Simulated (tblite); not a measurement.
Run report: Si$_{3}$H$_{6}$O$_{3}$, geometry relaxation (part 1 of 2)

- system: Si$_{3}$H$_{6}$O$_{3}$
- method: GFN2-xTB geometry optimisation, gas phase (tblite 0.8.0)

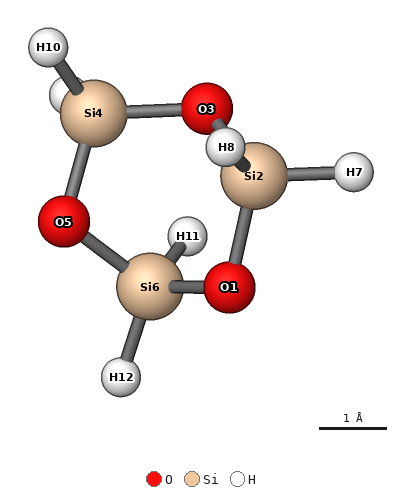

Fig. 1: The starting structure (ball-and-stick view, seen at a tilt; atoms are numbered from 1 in the order of the input). Bond lengths as drawn: H–Si 1.45 to 1.50 Å and O–Si 1.68 to 1.73 Å.

## The input
```
{"job": {"kind": "relax", "xc": "GFN2-xTB", "basis": "xTB"}, "charge": 0, "multiplicity": 1}
O      1.100654     1.517729    -0.115488
Si     1.545107    -0.028312     0.510902
O      0.214498    -0.969071     0.931370
Si    -0.874065    -1.295857    -0.327726
O     -0.923243     0.090947    -1.313540
Si    -0.610425     1.425178    -0.293743
H      2.405271     0.285269     1.686146
H      2.354995    -0.765057    -0.456559
H     -2.234126    -1.408691     0.292925
H     -0.617659    -2.539778    -1.027928
H     -1.169659     1.030750     1.006402
H     -1.188956     2.677282    -0.808074
```

The first line tells a small driver script what to run in tblite; the rest is the geometry in Å.

Launched with:
```bash
OMP_NUM_THREADS=1 python <driver script> task.json out
```

## What the program printed
```
step      E/eV     max force
  0    -564.02590    3.251
  1    -564.33925    2.272
  2    -564.64128    1.370
  3    -564.69872    0.651
  4    -564.79518    0.766
  5    -564.86661    0.925
  6    -565.04148    1.300
  7    -565.13238    0.951
  8    -565.18323    0.563
  9    -565.23748    0.638
 10    -565.28177    0.931
 11    -565.37276    0.899
 12    -565.43533    0.651
 13    -565.48301    0.457
 14    -565.51424    0.551
 15    -565.55283    0.586
 16    -565.59765    0.480
 17    -565.64418    0.714
 18    -565.66333    0.523
 19    -565.70563    0.460
 20    -565.72290    0.285
 21    -565.73639    0.215
 22    -565.74431    0.217
 23    -565.75518    0.278
 24    -565.76370    0.270
 25    -565.77321    0.243
 26    -565.77909    0.180
 27    -565.78224    0.146
 28    -565.78492    0.120
 29    -565.78859    0.175
 30    -565.79270    0.198
 31    -565.79565    0.159
 32    -565.79682    0.063
 33    -565.79708    0.058
 34    -565.79732    0.036
 35    -565.79747    0.032
 36    -565.79782    0.039
 37    -565.79814    0.043
 38    -565.79847    0.032
 39    -565.79863    0.023
 40    -565.79870    0.018
 41    -565.79874    0.016
 42    -565.79879    0.016
 43    -565.79885    0.013
 44    -565.79889    0.011
 45    -565.79891    0.010
 46    -565.79892    0.009
 47    -565.79894    0.009
 48    -565.79896    0.011
 49    -565.79899    0.008
 50    -565.79901    0.009
 51    -565.79902    0.009
 52    -565.79903    0.009
 53    -565.79905    0.010
 54    -565.79907    0.013
 55    -565.79912    0.017
 56    -565.79917    0.015
 57    -565.79920    0.011
 58    -565.79922    0.011
 59    -565.79923    0.010
 60    -565.79924    0.009
 61    -565.79926    0.010
 62    -565.79927    0.008
 63    -565.79928    0.005
```

## Trajectory as extended XYZ (Å, eV, eV/Å), 33 frames, from step=0 to step=63
```
12
Properties=species:S:1:pos:R:3:forces:R:3 step=0 energy=-564.02590
O     1.1007    1.5177   -0.1155   -2.1000  -2.4200   0.5520
Si    1.5451   -0.0283    0.5109    0.4090   0.8250   0.4910
O     0.2145   -0.9691    0.9314    0.5080   0.3230  -1.8910
Si   -0.8741   -1.2959   -0.3277   -0.5370   0.8210   0.3940
O    -0.9232    0.0909   -1.3135    0.3920  -0.1310   2.2630
Si   -0.6104    1.4252   -0.2937    0.8520   0.1160  -0.8630
H     2.4053    0.2853    1.6861   -0.7790  -0.1460  -0.3190
H     2.3550   -0.7651   -0.4566   -0.2580   0.1370  -0.1360
H    -2.2341   -1.4087    0.2929    0.7160   0.1680  -0.0700
H    -0.6177   -2.5398   -1.0279    0.3870   0.3050  -0.1870
H    -1.1697    1.0308    1.0064   -0.0600   0.5850  -0.1650
H    -1.1890    2.6773   -0.8081    0.4690  -0.5830  -0.0680
12
Properties=species:S:1:pos:R:3:forces:R:3 step=2 energy=-564.64128
O     1.0008    1.3970   -0.0874    0.6440   0.0550   0.0870
Si    1.5634   -0.0037    0.5280    0.1780  -0.9380  -0.2640
O     0.2486   -0.9524    0.8331    0.4720  -0.2950  -0.2600
Si   -0.8953   -1.2696   -0.3088    0.2890  -0.6680   0.0930
O    -0.9065    0.0891   -1.2036   -0.3630   0.0790  -0.2890
Si   -0.5834    1.4265   -0.3252   -1.2810   0.0950   0.4760
H     2.3652    0.2805    1.6777   -0.1530   0.1340   0.5210
H     2.3394   -0.7534   -0.4624   -0.0660   0.2260  -0.1060
H    -2.1999   -1.3986    0.2938   -0.1260   0.0940   0.3700
H    -0.5967   -2.5128   -1.0355    0.2170   0.5530  -0.0690
H    -1.1717    1.0699    0.9914   -0.0980   0.6720  -0.1720
H    -1.1615    2.6478   -0.8163    0.2880  -0.0060  -0.3870
12
Properties=species:S:1:pos:R:3:forces:R:3 step=4 energy=-564.79518
O     0.9983    1.3699   -0.0767   -0.3170  -0.0280   0.0340
Si    1.5818   -0.0393    0.5199    0.1730   0.3140   0.0860
O     0.2787   -0.9734    0.7977    0.0780  -0.6910   0.2120
Si   -0.8862   -1.2917   -0.2992   -0.1500   0.2710   0.0020
O    -0.9264    0.0888   -1.1917   -0.4310  -0.1600  -0.0190
Si   -0.6278    1.4278   -0.3065    0.4700  -0.1500  -0.0730
H     2.3443    0.2855    1.7046   -0.2600  -0.0380   0.2370
H     2.3362   -0.7409   -0.4748    0.3440  -0.1090  -0.4720
H    -2.1976   -1.3910    0.3165    0.0600   0.0280   0.3100
H    -0.5772   -2.4789   -1.0453    0.2710  -0.0280  -0.3780
H    -1.1818    1.1181    0.9846   -0.4000   0.3910   0.5230
H    -1.1399    2.6455   -0.8444    0.1600   0.2000  -0.4630
12
Properties=species:S:1:pos:R:3:forces:R:3 step=6 energy=-565.04148
O     0.9573    1.2935   -0.0450   -0.6300   0.1580  -0.0140
Si    1.6355   -0.0892    0.5130   -0.2640   0.7570   0.2570
O     0.3641   -1.0827    0.7290   -0.0360  -0.5620   0.4980
Si   -0.8862   -1.3143   -0.2743   -0.3020   0.5330  -0.0340
O    -1.0108    0.0776   -1.1514   -0.3290  -0.0220   0.2820
Si   -0.6869    1.4211   -0.2845    1.1930   0.0530  -0.5140
H     2.2669    0.2911    1.7855   -0.2570  -0.3020  -0.2730
H     2.3619   -0.7201   -0.5485    0.4950  -0.0410  -0.2860
H    -2.1808   -1.3712    0.3983    0.2600  -0.1560   0.2240
H    -0.5050   -2.4036   -1.1074    0.0580  -0.3580  -0.5310
H    -1.2453    1.2694    1.0217   -0.4200   0.1780   0.5950
H    -1.0683    2.6487   -0.9517    0.2320  -0.2380  -0.2050
12
Properties=species:S:1:pos:R:3:forces:R:3 step=8 energy=-565.18323
O     0.9105    1.2458   -0.0211   -0.0550   0.2720   0.0220
Si    1.6581   -0.1066    0.5141   -0.4730   0.0950  -0.0760
O     0.4279   -1.1803    0.6942   -0.0960  -0.0570   0.2350
Si   -0.8905   -1.3203   -0.2586    0.1440   0.0000  -0.1260
O    -1.0854    0.0720   -1.1082   -0.1380   0.1430   0.3450
Si   -0.6976    1.4240   -0.2813    0.3310   0.1500   0.0550
H     2.1996    0.2811    1.8307   -0.1410  -0.3390  -0.4270
H     2.3975   -0.6994   -0.6058    0.2060   0.2980   0.2940
H    -2.1564   -1.3649    0.4691    0.3150  -0.2700   0.1840
H    -0.4541   -2.3556   -1.1716   -0.2680  -0.0440  -0.2160
H    -1.3044    1.3917    1.0596   -0.0420   0.1410  -0.2270
H    -1.0028    2.6330   -1.0364    0.2190  -0.3900  -0.0620
12
Properties=species:S:1:pos:R:3:forces:R:3 step=10 energy=-565.28177
O     0.8935    1.2524   -0.0100    0.7060   0.1890   0.0790
Si    1.6293   -0.1033    0.5088   -0.1180  -0.5490  -0.2910
O     0.4426   -1.2257    0.7042   -0.1470   0.3180  -0.1410
Si   -0.8833   -1.3204   -0.2625    0.1810  -0.3710  -0.0160
O    -1.1273    0.0807   -1.0657    0.0490   0.1510   0.2150
Si   -0.6762    1.4364   -0.2776   -0.8580   0.0640   0.3550
H     2.1622    0.2491    1.8148   -0.0060  -0.1820  -0.0870
H     2.4308   -0.6681   -0.6065   -0.0680   0.4070   0.4590
H    -2.1205   -1.3858    0.5126    0.3080  -0.3020   0.1350
H    -0.4559   -2.3432   -1.2169   -0.3240   0.1890  -0.0140
H    -1.3331    1.4503    1.0610    0.1390   0.1260  -0.4500
H    -0.9597    2.5980   -1.0775    0.1380  -0.0400  -0.2460
12
Properties=species:S:1:pos:R:3:forces:R:3 step=12 energy=-565.43533
O     0.8897    1.2606    0.0212    0.0860  -0.0210  -0.0230
Si    1.5830   -0.1343    0.4804    0.4040  -0.2180  -0.0700
O     0.4650   -1.3027    0.6952   -0.2350   0.4010  -0.4570
Si   -0.8641   -1.3437   -0.2656   -0.1590  -0.3120  -0.0260
O    -1.2120    0.0996   -0.9540    0.2390  -0.2560   0.0730
Si   -0.6905    1.4647   -0.2466   -0.3870   0.2220   0.1280
H     2.0785    0.1727    1.7917    0.1890  -0.0840   0.3540
H     2.4933   -0.5764   -0.5865   -0.1820   0.1840   0.2010
H    -2.0210   -1.4496    0.6167    0.1750  -0.3970   0.0490
H    -0.4742   -2.2961   -1.3153   -0.3170   0.3080   0.1440
H    -1.3885    1.5931    1.0416    0.1330   0.1060  -0.1770
H    -0.8569    2.5324   -1.1943    0.0530   0.0660  -0.1970
12
Properties=species:S:1:pos:R:3:forces:R:3 step=14 energy=-565.51424
O     0.8706    1.2402    0.0459   -0.2310   0.0570  -0.0420
Si    1.5825   -0.1608    0.4652    0.1510   0.3880   0.3610
O     0.4798   -1.3335    0.6429    0.0160   0.0850  -0.1940
Si   -0.8671   -1.3725   -0.2655   -0.2820   0.0410  -0.0490
O    -1.2545    0.0967   -0.8603    0.0710  -0.1020  -0.0960
Si   -0.7166    1.4944   -0.2291    0.3140   0.0070  -0.3430
H     2.0266    0.1188    1.8037    0.2240  -0.1090   0.3440
H     2.5233   -0.5060   -0.5713    0.1080  -0.0370  -0.1920
H    -1.9440   -1.5126    0.6918   -0.0760  -0.4800   0.1050
H    -0.4971   -2.2393   -1.3747   -0.2830   0.0820  -0.0180
H    -1.4212    1.7071    1.0213    0.0060   0.1500   0.0850
H    -0.7799    2.4878   -1.2853   -0.0170  -0.0830   0.0390
12
Properties=species:S:1:pos:R:3:forces:R:3 step=16 energy=-565.59765
O     0.8378    1.2226    0.0721    0.0570   0.1850   0.0970
Si    1.5937   -0.1619    0.4774   -0.1120   0.3710   0.2350
O     0.4985   -1.3500    0.5598    0.3190  -0.0910   0.0090
Si   -0.8945   -1.4047   -0.2671   -0.0880   0.3360   0.2350
O    -1.2927    0.0886   -0.7603   -0.2720   0.2400  -0.2060
Si   -0.7304    1.5272   -0.2364    0.2690  -0.3040  -0.2550
H     1.9918    0.0467    1.8485    0.1820  -0.0740   0.2100
H     2.5622   -0.4247   -0.5628    0.0840  -0.0390  -0.1050
H    -1.8618   -1.6337    0.7841   -0.1770  -0.4260  -0.0040
H    -0.5558   -2.1663   -1.4418   -0.2530  -0.1840  -0.2310
H    -1.4509    1.8481    0.9945    0.1100   0.1010  -0.1430
H    -0.6953    2.4284   -1.3833   -0.1180  -0.1150   0.1600
12
Properties=species:S:1:pos:R:3:forces:R:3 step=18 energy=-565.66333
O     0.8225    1.2451    0.1037    0.3720   0.0850   0.3060
Si    1.5966   -0.1294    0.5096    0.0280  -0.1050  -0.0400
O     0.5194   -1.3479    0.4692    0.3160   0.0270  -0.0570
Si   -0.9382   -1.4262   -0.2582    0.2670   0.2320   0.3200
O    -1.3442    0.0936   -0.6678   -0.3910   0.1550  -0.0420
Si   -0.7236    1.5492   -0.2606   -0.1860  -0.1820  -0.0790
H     1.9871   -0.0557    1.9151   -0.0060   0.0410  -0.1680
H     2.6120   -0.3239   -0.5386   -0.2250   0.0310   0.2650
H    -1.7722   -1.8408    0.8861    0.0360  -0.0420  -0.5130
H    -0.6797   -2.0991   -1.5299   -0.2950  -0.0480   0.1820
H    -1.4646    2.0042    0.9403    0.2820  -0.0540  -0.4380
H    -0.6128    2.3511   -1.4843   -0.1990  -0.1400   0.2630
12
Properties=species:S:1:pos:R:3:forces:R:3 step=20 energy=-565.72290
O     0.8560    1.2788    0.0983    0.0890  -0.0270   0.2090
Si    1.5971   -0.1068    0.5198    0.1550  -0.0970  -0.0350
O     0.5088   -1.3124    0.4977    0.1660  -0.0430  -0.0200
Si   -0.9328   -1.4038   -0.2503    0.2350   0.0290  -0.0230
O    -1.3302    0.0990   -0.7270   -0.2770  -0.0700   0.0050
Si   -0.7058    1.5262   -0.2686    0.0130  -0.0580   0.0750
H     2.0327   -0.0360    1.9071   -0.0520   0.0620  -0.0670
H     2.5894   -0.3540   -0.5247   -0.0770   0.0390   0.1100
H    -1.8108   -1.8411    0.8292   -0.0470  -0.0120  -0.2040
H    -0.7067   -2.1379   -1.4933   -0.1850   0.0150   0.1520
H    -1.4293    1.9337    0.9297    0.0550   0.0760  -0.0380
H    -0.6660    2.3747   -1.4333   -0.0760   0.0860  -0.1630
12
Properties=species:S:1:pos:R:3:forces:R:3 step=22 energy=-565.74431
O     0.8636    1.2838    0.1212   -0.1860  -0.0380   0.0920
Si    1.6096   -0.1030    0.5273    0.0260  -0.0360   0.0420
O     0.5297   -1.3146    0.4826    0.0000  -0.0480  -0.0550
Si   -0.9227   -1.3977   -0.2432    0.0320  -0.0500  -0.0720
O    -1.3622    0.0984   -0.7204    0.0520  -0.0140   0.1930
Si   -0.7009    1.5189   -0.2728    0.0460   0.0580  -0.1040
H     2.0341   -0.0443    1.9157   -0.0230   0.0640  -0.0140
H     2.5896   -0.3405   -0.5148    0.0980   0.0070  -0.0380
H    -1.8059   -1.8766    0.8197    0.0450   0.0740  -0.1980
H    -0.7444   -2.1315   -1.4933   -0.1010   0.0190   0.1360
H    -1.4214    1.9585    0.9146    0.0480   0.0540  -0.0140
H    -0.6665    2.3691   -1.4519   -0.0370  -0.0900   0.0330
12
Properties=species:S:1:pos:R:3:forces:R:3 step=24 energy=-565.76370
O     0.8413    1.2676    0.1654   -0.1290   0.0890   0.0170
Si    1.6223   -0.1078    0.5365   -0.1230   0.0270  -0.0320
O     0.5630   -1.3311    0.4292   -0.0440  -0.1380  -0.0440
Si   -0.9153   -1.4038   -0.2384   -0.1040   0.0380  -0.0110
O    -1.4056    0.0982   -0.6489    0.1920   0.0590   0.1810
Si   -0.7034    1.5271   -0.2828   -0.0690   0.0150  -0.0240
H     2.0111   -0.0715    1.9303    0.0390   0.0570   0.0880
H     2.6103   -0.2953   -0.5030    0.1700  -0.0070  -0.0770
H    -1.7632   -1.9367    0.8258    0.0400   0.0990  -0.1440
H    -0.8015   -2.0979   -1.5095   -0.0240  -0.0600   0.0000
H    -1.4210    2.0405    0.8840    0.0880   0.0180  -0.1230
H    -0.6355    2.3310   -1.5037   -0.0360  -0.1990   0.1700
12
Properties=species:S:1:pos:R:3:forces:R:3 step=26 energy=-565.77909
O     0.8133    1.2584    0.2059    0.0980   0.1090   0.0090
Si    1.6208   -0.1112    0.5385   -0.0450   0.0100  -0.0740
O     0.5860   -1.3516    0.3795    0.0340  -0.0800  -0.0580
Si   -0.9137   -1.4075   -0.2385   -0.0470   0.0230  -0.0230
O    -1.4285    0.1023   -0.5659    0.0670   0.0230   0.0150
Si   -0.7084    1.5377   -0.2896   -0.0610  -0.0460   0.0990
H     1.9907   -0.0945    1.9408    0.0270   0.0430   0.0330
H     2.6398   -0.2516   -0.4909    0.0200   0.0090   0.0370
H    -1.7188   -1.9831    0.8237   -0.0780   0.0480   0.0060
H    -0.8551   -2.0734   -1.5252    0.0150  -0.0580  -0.0730
H    -1.4154    2.1135    0.8472    0.0130   0.0690  -0.0620
H    -0.6082    2.2813   -1.5408   -0.0430  -0.1490   0.0920
12
Properties=species:S:1:pos:R:3:forces:R:3 step=28 energy=-565.78492
O     0.8066    1.2631    0.2248    0.1170   0.0270  -0.0040
Si    1.6156   -0.1122    0.5344    0.0340  -0.0110   0.0180
O     0.5966   -1.3668    0.3567    0.0310   0.0530  -0.1030
Si   -0.9139   -1.4081   -0.2418    0.0210  -0.0740  -0.0270
O    -1.4352    0.1053   -0.5266   -0.0110  -0.0460  -0.0490
Si   -0.7108    1.5401   -0.2858    0.0500  -0.0280   0.1000
H     1.9819   -0.1021    1.9430   -0.0060   0.0290  -0.0550
H     2.6556   -0.2312   -0.4818   -0.0620   0.0090   0.0660
H    -1.7033   -1.9986    0.8214   -0.1070   0.0310   0.0400
H    -0.8785   -2.0678   -1.5360    0.0240  -0.0010  -0.0280
H    -1.4129    2.1499    0.8280   -0.0490   0.1040   0.0280
H    -0.5993    2.2487   -1.5517   -0.0420  -0.0940   0.0160
12
Properties=species:S:1:pos:R:3:forces:R:3 step=30 energy=-565.79270
O     0.8107    1.2713    0.2424    0.0160  -0.0660  -0.0160
Si    1.6131   -0.1143    0.5301    0.0300  -0.0140   0.1020
O     0.6110   -1.3815    0.3235   -0.0150   0.1670  -0.1050
Si   -0.9138   -1.4140   -0.2477    0.0680  -0.1070   0.0060
O    -1.4384    0.1040   -0.4937   -0.0300  -0.0610  -0.0400
Si   -0.7098    1.5375   -0.2699    0.1130   0.0090   0.0480
H     1.9729   -0.1011    1.9418   -0.0240  -0.0080  -0.0670
H     2.6663   -0.2143   -0.4699   -0.0400  -0.0010   0.0120
H    -1.7034   -2.0010    0.8195   -0.0640   0.0180   0.0200
H    -0.8929   -2.0658   -1.5494    0.0170   0.0370   0.0250
H    -1.4149    2.1948    0.8127   -0.0420   0.0570   0.0620
H    -0.5983    2.2047   -1.5548   -0.0290  -0.0310  -0.0460
```

The GFN2-xTB geometry optimisation behind this (12 atoms in its input) needed 1 s of wall time on one thread of Arm Neoverse V1. The host was shared, so the time is rough.
